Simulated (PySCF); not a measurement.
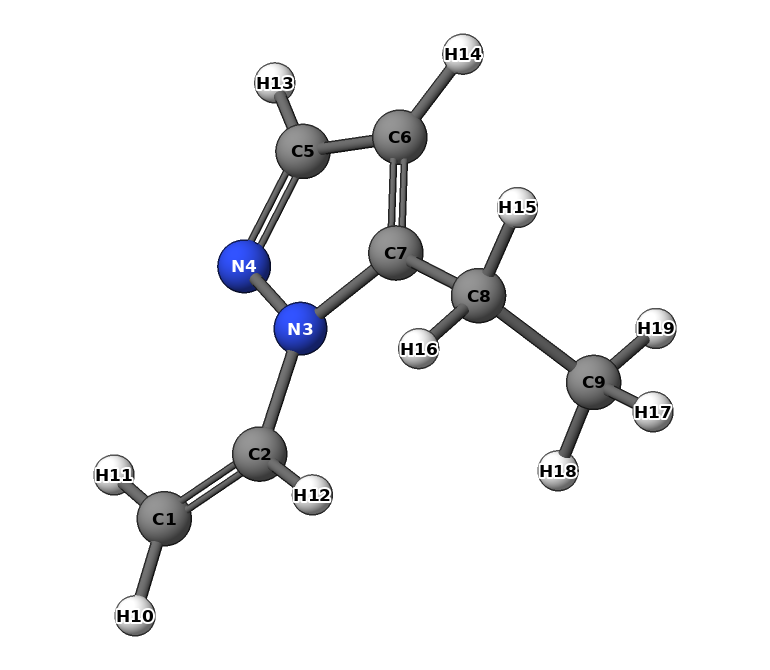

The questions are on isotropic NMR shieldings of the H atoms. The computed structure is the end point of a GFN2-xTB optimisation. No frequency run is at hand to confirm it as a minimum. Properties computed with GIAO PBE0/pcSseg-1 NMR shielding, non-relativistic, gas phase (PySCF 2.14.0).

List the isotropic NMR shieldings of the H atoms.

```
atom  σ (ppm)
 H10    26.59
 H11    25.18
 H12    24.64
 H13    24.13
 H14    25.58
 H15    28.85
 H16    29.03
 H17    30.48
 H18    30.54
 H19    30.59
```

The PBE0/pcSseg-1 NMR shielding run behind this (19 atoms in its input) took 34 s of wall time on one thread of Arm Neoverse V1, with a peak memory of 0.9 GiB. The host was shared with other jobs, which can slow a run.
